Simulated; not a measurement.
# States layer by layer in 1T-HfTe₂ bilayer

The density of states of 1T-HfTe₂ bilayer, projected onto the atoms of each layer (PBE-D3(BJ), 24 × 24 k-points in the plane). Symbols along the top name the layers, the dashed line is the Fermi level. The brightest or darkest 1 % of values share one colour.

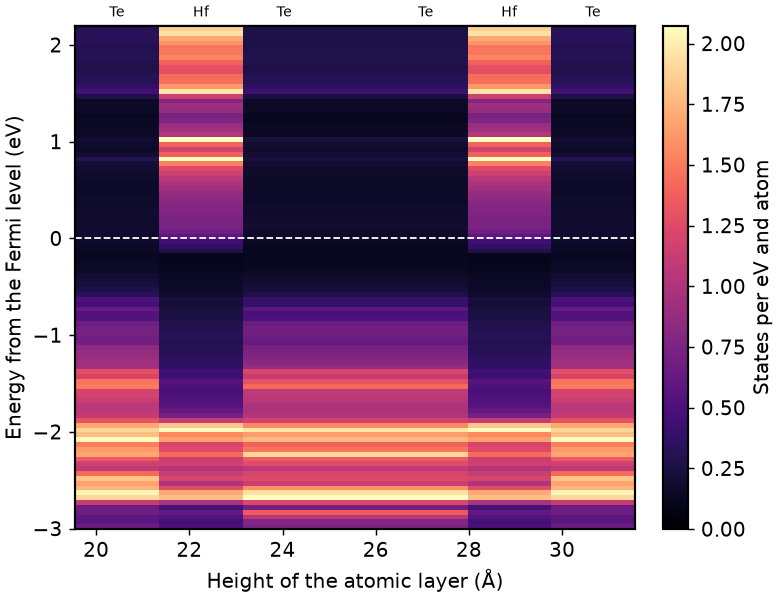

Within 1 eV of the Fermi level the Hf layers at 22.3 and 28.9 Å have the most states, 0.63 per eV and atom, and the Te layers at 24.0 and 27.1 Å the fewest, 0.24. Only some of the empty bands were computed, so the map stops below the last of them and may lack states near its top. Spin–orbit coupling is left out. Whether such a sheet can be made isn't tested here.

Measured cost: 3 min on 4 threads of Arm Neoverse V1, shared host (SCF, bands and DOS, PBE-D3(BJ), HfTe2, 6 atoms, k-mesh 24×24×1, cutoff 420 eV).
